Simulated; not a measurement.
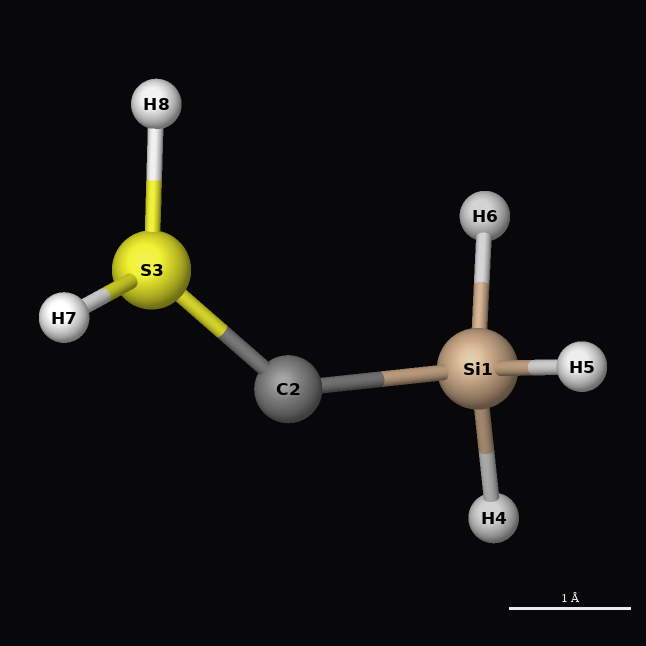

Orthographic view with a scale bar. State: charge +1, singlet. Computed geometry: PBE0-D4/def2-TZVP optimisation. No frequency run is at hand to confirm it as a minimum.

Reconstruct the coordinates (Å) as seen: x to the right, y up, z towards the viewer, origin at the mean of the atomic positions.

```xyz
8
CH5SSi
Si   1.16  -0.41  -0.79
C   -0.41  -0.58   0.22
S   -1.54   0.40   0.69
H    1.29  -1.65  -1.58
H    2.02  -0.40   0.43
H    1.22   0.85  -1.56
H   -2.26   0.01   1.77
H   -1.50   1.78   0.82
```

The PBE0-D4/def2-TZVP run behind this (8 atoms in its input) took 57 s of wall time on 2 threads of Arm Neoverse V1. The host was shared with other jobs. The program was a development build.
